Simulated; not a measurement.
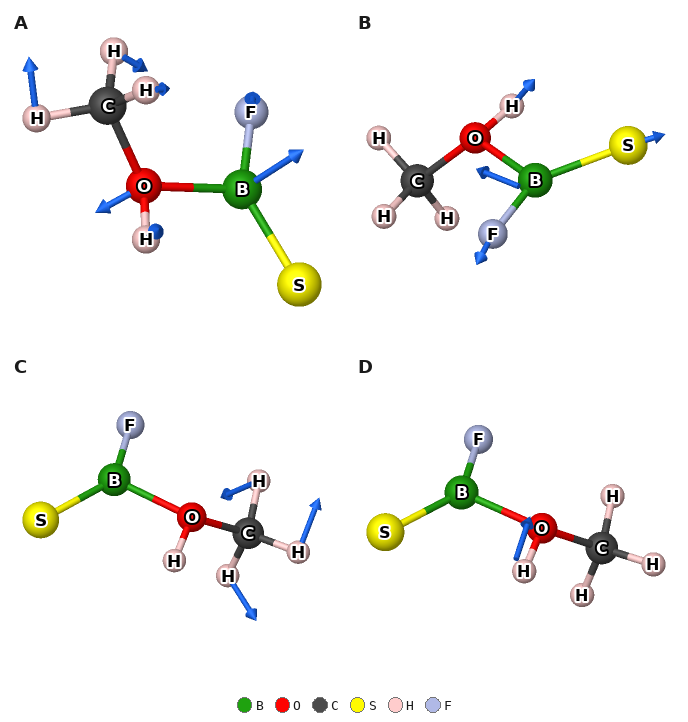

4 normal modes of one molecule or complex, as arrows. Harmonic vibrations computed with RKS PBE0-D4/def2-TZVP at a stationary point of the same level.

> Match the panels to the wavenumbers 132 cm⁻¹, 564 cm⁻¹, 826 cm⁻¹, 3624 cm⁻¹.

A: 564 cm⁻¹
B: 826 cm⁻¹
C: 132 cm⁻¹, a torsion or out-of-plane motion in which bond lengths and bond angles hardly change
D: 3624 cm⁻¹, O–H stretching

Timing: a run of the PBE0-D4/def2-TZVP vibrational analysis behind this (9 atoms in its input) took 1.7 min on 4 threads of Arm Neoverse V1. The host was shared, so the time is rough. The program was a development build.
